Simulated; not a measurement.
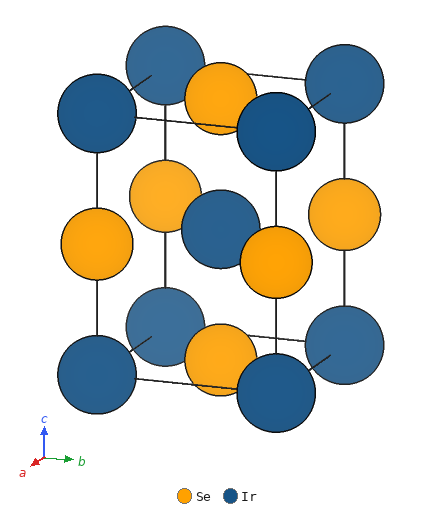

Drawn in the spheres-only manner and seen slightly off an axis. The lines enclose the cell (the run's own, in a reduced setting); boundary atoms appear with their images.

```xyz
4
Lattice="-2.6240 0.0000 -2.6240 -2.6240 0.0000 2.6240 0.0000 5.2480 0.0000" Properties=species:S:1:pos:R:3 pbc="T T T"
Se   -2.6240    0.0000    0.0000
Se   -2.6240    2.6240    2.6240
Ir    0.0000    0.0000    0.0000
Ir   -2.6240    2.6240    0.0000
```

Method used: DFT, PAW plane waves, r2SCAN+U. It ran with an energy cutoff of 500 eV, k-points about 0.35 Å⁻¹ apart, Gaussian smearing of 0.019 eV, U_eff = 0.70 eV on Ir d, around-mean-field double counting, collinear spins.

What are the atomic charges by Bader's partition?

Answer. Ir +0.20 e; Se -0.20 e. Little charge moves, as in a metallic or covalent solid.

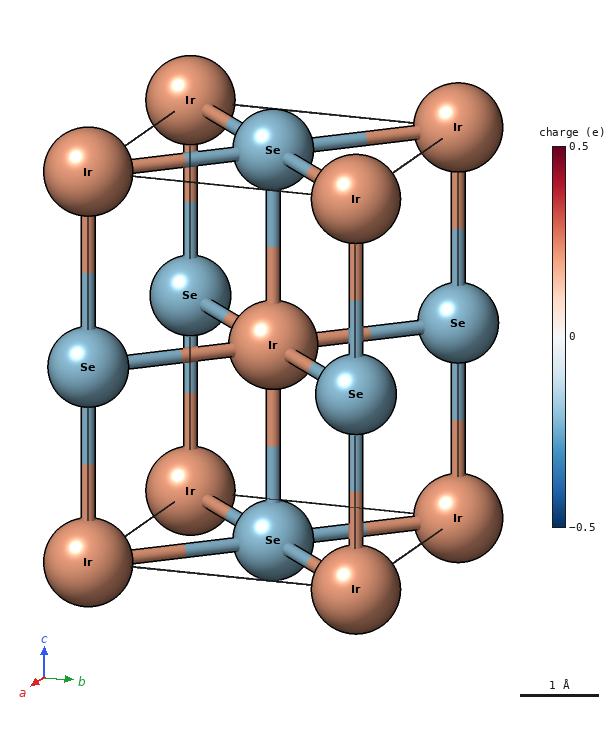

The atoms coloured by those charges.

This is a generated cell, made by putting these elements into a known structure type (the compound may or may not exist in this form), not relaxed. It was run through an electronic-structure code as a DFT input.

At this level of theory the cell isn't at rest (stretched, at -8 GPa), so its distances can differ from those at equilibrium, the more so the softer the solid.

Cost: the run behind this (4 atoms in its input) took 1.9 min of wall time on one thread (processor not recorded). The program was a development build.
